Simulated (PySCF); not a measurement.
# Run report: CsNa, single-point calculation

CsNa, SMILES [Na][Cs], computed with PBE/SBKJC, RKS, core potentials sbkjc (PySCF 2.14.0).

The geometry comes from this level: GFN2-xTB.

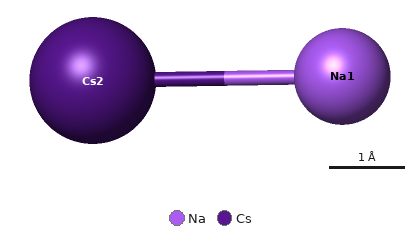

*The structure as given in the input (ball-and-stick view, seen on its broad side; atoms are numbered from 1 in the order of the input). Sticks mark near contacts.*

Bond lengths as drawn: Cs–Na 3.39 Å.

**The input (run.py)**
```python
from pyscf import gto, dft

mol = gto.M(
    atom='Na 0.000000 0.000000 0.000000; Cs 0.000000 0.000000 3.386320',
    verbose=3,
    max_memory=1860,
    ecp={'Na': 'sbkjc', 'Cs': 'sbkjc'},
    basis='sbkjc',
    charge=0,
)

ks = dft.RKS(mol, xc='pbe')
ks.grids.level = 5
ks.conv_tol = 1e-10
ks.kernel()
if not ks.converged:
    ks = ks.newton().run(ks.mo_coeff, ks.mo_occ)

e_final = ks.e_tot
print(f'total energy: {e_final:.8f} hartree')
```

Hardware: 1 thread of Arm Neoverse V1, 24 GiB of memory available, shared host.

Run as:
```bash
OMP_NUM_THREADS=1 python run.py
```

**Log**
```
converged SCF energy = -0.324892925638627
total energy: -0.32489293 hartree
```

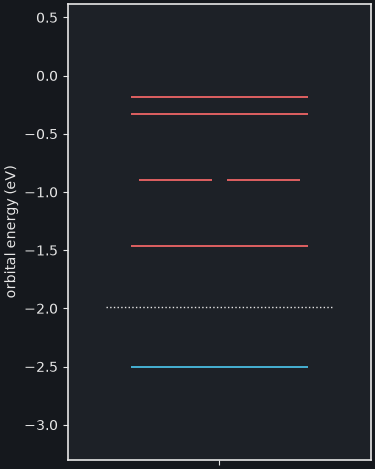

*Orbital energies near the frontier; the dotted line parts filled from empty levels, and levels within 0.02 eV of each other stand side by side.*

Highest filled −2.50 eV, lowest empty −1.47 eV, 1.03 eV apart.

**Results in brief**

- outcome: converged
- total energy: −0.324893 hartree
- basis functions: 16
- HOMO: −2.50 eV
- LUMO: −1.47 eV
- dipole moment: 4.04 D
- wall time: 1.3 s
- peak memory: 0.16 GiB
